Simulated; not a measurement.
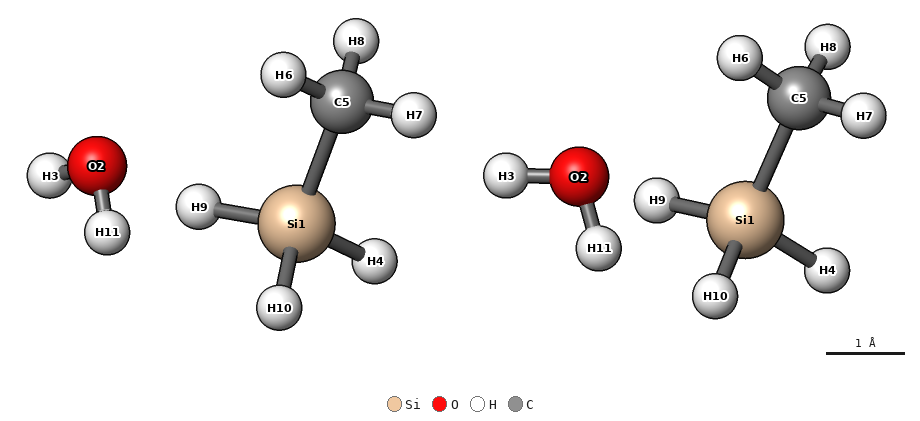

Two geometries of CH₈OSi, drawn at one scale. One is the start of a relaxation, the other its converged end. Style: ball-and-stick. Shown at a tilt.

These are results of RHF/def2-SVP, not measurements. Set-up: no spin polarisation; force threshold 0.03 eV/Å; at most 50 steps.

### Which geometry has the lower energy?

The left one is the relaxed one. The run was meant to prepare an end point of a later path (reaction) calculation, from a guessed geometry; whether the relaxed structure still is that end point isn't judged here. Over 8 accepted moves (11 points after the start) the energy falls by 0.176 eV. Largest force component: 1.4 eV/Å at the start, 0.022 eV/Å at the end. The line search rejected the trial steps at points 3, 7, 10 of the run, counted from 0. The forces were under the threshold at step 9 (counted from 0), but the run went on from there. The atom that moves furthest after the best rigid fit is H11 (0.70 Å). By element the largest moves are H 0.70 Å, O 0.40 Å, Si 0.18 Å, C 0.06 Å. Among the contacts that change: O2–H11 0.968 → 0.946 Å, Si1–H10 1.470 → 1.486 Å, Si1–H4 1.491 → 1.486 Å, Si1–H9 1.481 → 1.486 Å. The run took 12 s on 1 thread of Intel(R) Xeon(R) 6975P-C (Granite Rapids), on a shared host, peak memory 0.17 GiB.

Limits of the set-up: Hartree-Fock leaves out electron correlation.
